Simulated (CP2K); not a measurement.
# GeClF (SMILES [F][Ge][Cl]) at PBE/DZVP-MOLOPT-SR-GTH (core potential)

Aim: the vertical singlet–triplet gap of GeClF at PBE/DZVP-MOLOPT-SR-GTH (core potential), from 2 runs. 

The calculation is run with CP2K 2026.2.

2 further runs of the same task are left out: 2 set aside as unsound or not needed.

### Step 1. The structure to begin with

GeClF has 3 atoms, charge 0, and is taken as a singlet. As SMILES, `[F][Ge][Cl]`. The coordinates come from a PBE0-D4/def2-TZVP relaxation.

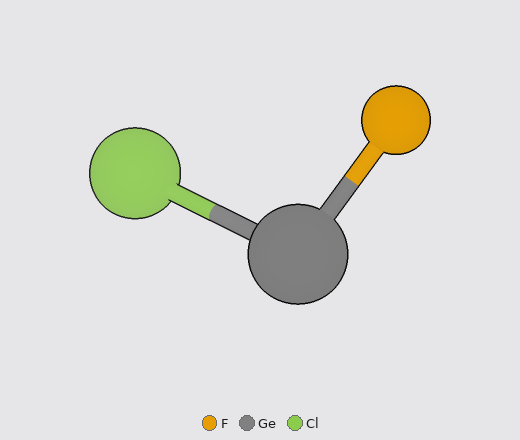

The structure, seen from a chosen angle (fluorine amber, germanium grey, chlorine green).

### Step 2. The energy at PBE/DZVP-MOLOPT-SR-GTH (core potential)

molecule.xyz reads:

```xyz
3

F      0.110400     1.418700     0.206200
Ge    -0.762800     0.035600    -0.410300
Cl     0.641600    -1.519100     0.191000
```

qs.inp reads:

```
&FORCE_EVAL
   METHOD QUICKSTEP
   &DFT
      BASIS_SET_FILE_NAME BASIS_MOLOPT
      POTENTIAL_FILE_NAME GTH_POTENTIALS
      ! Quickstep
      &QS
         METHOD GPW
         EPS_DEFAULT 1.0E-10
      &END
      &MGRID
         CUTOFF 400
         REL_CUTOFF 50
         NGRIDS 4
      &END
      ! isolated system
      &POISSON
         PERIODIC NONE
         POISSON_SOLVER MULTIPOLE
      &END
      ! SCF settings
      &SCF
         SCF_GUESS ATOMIC
         EPS_SCF 1.0E-06
         MAX_SCF 30
         &OT
            MINIMIZER DIIS
            PRECONDITIONER FULL_ALL
         &END
         &OUTER_SCF
            EPS_SCF 1.0E-06
            MAX_SCF 5
         &END
      &END
      &XC
         &XC_FUNCTIONAL PBE
         &END
      &END
      &PRINT
         &MOMENTS
            PERIODIC F
            REFERENCE COM
            MAX_MOMENT 1
         &END
         &MO_CUBES
            NLUMO 3
            NHOMO -1
            WRITE_CUBE F
         &END
         &HIRSHFELD OFF
         &END
      &END
   &END
   &SUBSYS
      ! vacuum box
      &CELL
         ABC 8.4 9.9 7.6
         PERIODIC NONE
      &END
      &TOPOLOGY
         COORD_FILE_NAME molecule.xyz
         COORD_FILE_FORMAT XYZ
         &CENTER_COORDINATES
         &END
      &END
      &KIND F
         BASIS_SET DZVP-MOLOPT-SR-GTH-q7
         POTENTIAL GTH-PBE-q7
      &END
      &KIND Ge
         BASIS_SET DZVP-MOLOPT-SR-GTH-q4
         POTENTIAL GTH-PBE-q4
      &END
      &KIND Cl
         BASIS_SET DZVP-MOLOPT-SR-GTH-q7
         POTENTIAL GTH-PBE-q7
      &END
   &END
&END

&GLOBAL
   PROJECT_NAME qs
   RUN_TYPE ENERGY
   PRINT_LEVEL MEDIUM
&END
```

Launch:

```sh
$ OMP_NUM_THREADS=1 cp2k.psmp -i qs.inp -o qs.out
```

Log:

```text
CP2K| version string:                                       CP2K version 2026.2
[...]
 GLOBAL| Method name                                                        CP2K
[...]
 GLOBAL| Run type                                                         ENERGY
[...]
 DFT| Spin restricted Kohn-Sham (RKS) calculation                            RKS
 DFT| Multiplicity                                                             1
[...]
 DFT| Charge                                                                   0
[...]
 FUNCTIONAL| PBE:
 QS| Method:                                                                 GPW
[...]
 QS| Density cutoff [a.u.]:                                                200.0
[...]
 QS| Relative density cutoff [a.u.]:                                        25.0
[...]
                             - Atoms:                                          3
[...]
                             - Spherical basis functions:                     39
[...]
 Number of electrons:                                                         18
[...]
     1 OT DIIS     0.15E+00    0.6     0.20660496       -42.3222136336 -4.23E+01
[...]
    25 OT DIIS     0.15E+00    0.6     0.00000054       -43.1897739527 -1.73E-11
  *** SCF run converged in    25 steps ***
[...]
  Overlap energy of the core charge distribution:               0.00000012029347
  Self energy of the core charge distribution:               -106.38456472043630
  Core Hamiltonian energy:                                     27.80229097499258
  Hartree energy:                                              44.08557739787837
  Exchange-correlation energy:                                 -8.69307772546219
  Total energy:                                               -43.18977395273406
[...]
                     Mulliken Population Analysis
 #  Atom  Element  Kind  Atomic population                           Net charge
       1     F        1          7.409365                             -0.409365
       2     Ge       2          3.328482                              0.671518
       3     Cl       3          7.262153                             -0.262153
 # Total charge                             18.000000                  0.000000
[...]
  Dipole moment [Debye]
    X= -0.2078240E+01 Y= -0.2999519E+00 Z= -0.1167270E+01  Total=      2.4024096
[...]
 HOMO - LUMO gap [eV] :    3.782468
 ENERGY| Total FORCE_EVAL ( QS ) energy [hartree]            -43.189773952734058
[...]
```

It took 16 s on 1 thread of Arm Neoverse V2, shared host; peak memory 0.56 GiB.

### Step 3. The triplet at the same level

molecule.xyz is that of step 2.

run.inp reads:

```
&GLOBAL
    PROJECT run
    RUN_TYPE ENERGY
    PRINT_LEVEL MEDIUM
&END GLOBAL

&FORCE_EVAL
    METHOD QUICKSTEP
    &DFT
        BASIS_SET_FILE_NAME BASIS_MOLOPT
        POTENTIAL_FILE_NAME GTH_POTENTIALS
        MULTIPLICITY 3
        UNRESTRICTED_KOHN_SHAM T
        # Quickstep
        &QS
            METHOD GPW
            EPS_DEFAULT 1.0E-10
        &END QS
        &MGRID
            CUTOFF 400
            REL_CUTOFF 50
            NGRIDS 4
        &END MGRID
        # cluster boundary conditions
        &POISSON
            PERIODIC NONE
            POISSON_SOLVER MULTIPOLE
        &END POISSON
        # self-consistent field
        &SCF
            SCF_GUESS ATOMIC
            EPS_SCF 1.0E-06
            MAX_SCF 40
            &OT
                MINIMIZER DIIS
                PRECONDITIONER FULL_ALL
            &END OT
            &OUTER_SCF
                EPS_SCF 1.0E-06
                MAX_SCF 10
            &END OUTER_SCF
        &END SCF
        # exchange and correlation
        &XC
            &XC_FUNCTIONAL PBE
            &END XC_FUNCTIONAL
        &END XC
        &PRINT
            &MOMENTS
                PERIODIC F
                REFERENCE COM
                MAX_MOMENT 1
            &END MOMENTS
            &MO_CUBES
                NLUMO 1
                NHOMO -1
                WRITE_CUBE F
            &END MO_CUBES
            &HIRSHFELD OFF
            &END HIRSHFELD
        &END PRINT
    &END DFT
    # atoms, cell and kinds
    &SUBSYS
        # vacuum box
        &CELL
            ABC 8.4 9.9 7.6
            PERIODIC NONE
        &END CELL
        &TOPOLOGY
            COORD_FILE_NAME molecule.xyz
            COORD_FILE_FORMAT XYZ
            &CENTER_COORDINATES
            &END CENTER_COORDINATES
        &END TOPOLOGY
        &KIND F
            BASIS_SET DZVP-MOLOPT-SR-GTH-q7
            POTENTIAL GTH-PBE-q7
        &END KIND
        &KIND Ge
            BASIS_SET DZVP-MOLOPT-SR-GTH-q4
            POTENTIAL GTH-PBE-q4
        &END KIND
        &KIND Cl
            BASIS_SET DZVP-MOLOPT-SR-GTH-q7
            POTENTIAL GTH-PBE-q7
        &END KIND
    &END SUBSYS
&END FORCE_EVAL
```

Launch:

```sh
$ OMP_NUM_THREADS=1 cp2k.psmp -i run.inp -o run.out
```

Log:

```text
CP2K| version string:                                       CP2K version 2026.2
[...]
 GLOBAL| Method name                                                        CP2K
[...]
 GLOBAL| Run type                                                         ENERGY
[...]
 DFT| Spin unrestricted (spin-polarized) Kohn-Sham calculation               UKS
 DFT| Multiplicity                                                             3
[...]
 DFT| Charge                                                                   0
[...]
 FUNCTIONAL| PBE:
 QS| Method:                                                                 GPW
[...]
 QS| Density cutoff [a.u.]:                                                200.0
[...]
 QS| Relative density cutoff [a.u.]:                                        25.0
[...]
                             - Atoms:                                          3
[...]
                             - Spherical basis functions:                     39
[...]
 Number of electrons:                                                         10
[...]
     1 OT DIIS     0.15E+00    0.9     0.09616741       -42.3887917638 -4.24E+01
[...]
    31 OT DIIS     0.15E+00    1.0     0.00000070       -43.0715841717 -2.87E-10
  *** SCF run converged in    31 steps ***
[...]
  Overlap energy of the core charge distribution:               0.00000012029347
  Self energy of the core charge distribution:               -106.38456472043630
  Core Hamiltonian energy:                                     27.79487790280241
  Hartree energy:                                              44.20710052589175
  Exchange-correlation energy:                                 -8.68899800026728
  Total energy:                                               -43.07158417171594
[...]
                     Mulliken Population Analysis
 #  Atom  Element  Kind  Atomic population (alpha,beta) Net charge  Spin moment
       1     F        1         3.760034     3.612207    -0.372241     0.147827
       2     Ge       2         2.499832     0.965891     0.534277     1.533941
       3     Cl       3         3.740134     3.421902    -0.162036     0.318231
 # Total charge and spin       10.000000     8.000000    -0.000000     2.000000
[...]
  Dipole moment [Debye]
    X= -0.1816400E+01 Y= -0.6471161E+00 Z= -0.1057806E+01  Total=      2.1993230
[...]
 HOMO - LUMO gap [eV] :    1.411680
 ENERGY| Total FORCE_EVAL ( QS ) energy [hartree]            -43.071584171715941
[...]
```

It took 32 s on 1 thread of Arm Neoverse V2, shared host; peak memory 0.7 GiB.

### Step 4. Outcome

Level: PBE/DZVP-MOLOPT-SR-GTH (core potential).

```
                                        quantity         value
                           singlet: total energy  -43.18977 Eh
                          singlet: dipole moment        2.40 D
                            singlet: HOMO energy      -7.17 eV
                            singlet: LUMO energy      -3.38 eV
                          singlet: HOMO–LUMO gap       3.78 eV
                           triplet: total energy  -43.07158 Eh
                          triplet: dipole moment        2.20 D
     triplet: HOMO energy (highest over α and β)      -4.06 eV
                                   triplet: ⟨S²⟩         2.003
vertical energy of the triplet above the singlet      3.216 eV
```

At this shape the triplet lies 3.22 eV (74 kcal/mol) above the singlet.
